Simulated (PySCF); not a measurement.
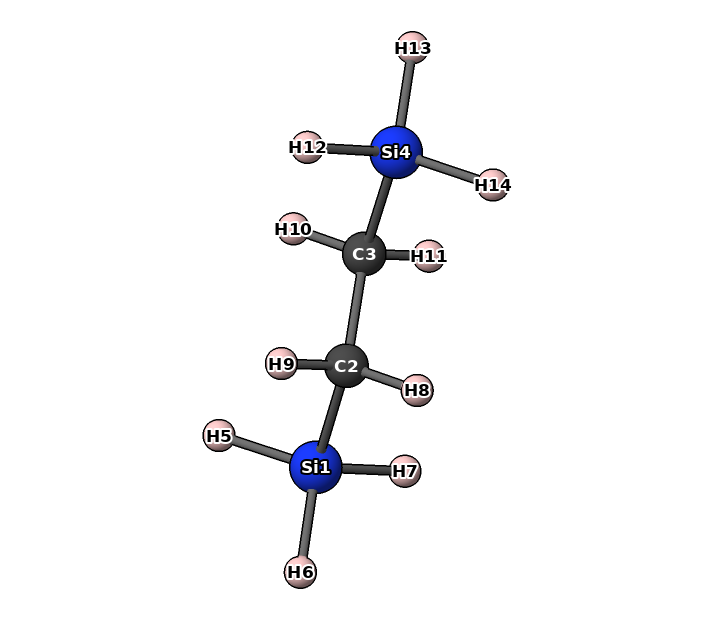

The questions are on isotropic NMR shieldings of the H atoms. The computed structure is the end point of a GFN2-xTB optimisation. No frequency run is at hand to confirm it as a minimum. Method: GIAO PBE0/pcSseg-1 NMR shielding, non-relativistic, gas phase (PySCF 2.14.0).

**Which H atom is the most shielded (lowest chemical shift)?**

H8, H9, H10, H11 (30.97 to 30.98 ppm).

**Which H atom is the least shielded (highest chemical shift)?**

H6, H13 (27.67 ppm).

**How wide is the range of H shifts?**

3.31 ppm.

Give the isotropic NMR shieldings of the H atoms atom by atom.

```csv
atom,σ (ppm)
H5,27.93
H6,27.67
H7,27.94
H8,30.98
H9,30.97
H10,30.97
H11,30.97
H12,27.93
H13,27.67
H14,27.93
```

The geometry is semi-empirical. Around Si such bond lengths and angles can be off by a tenth of an ångström or more and by several degrees, and values that hang on the shape move with them.

Timing: the PBE0/pcSseg-1 NMR shielding run behind this (14 atoms in its input) took 14 s (wall time) on one thread (processor not recorded).
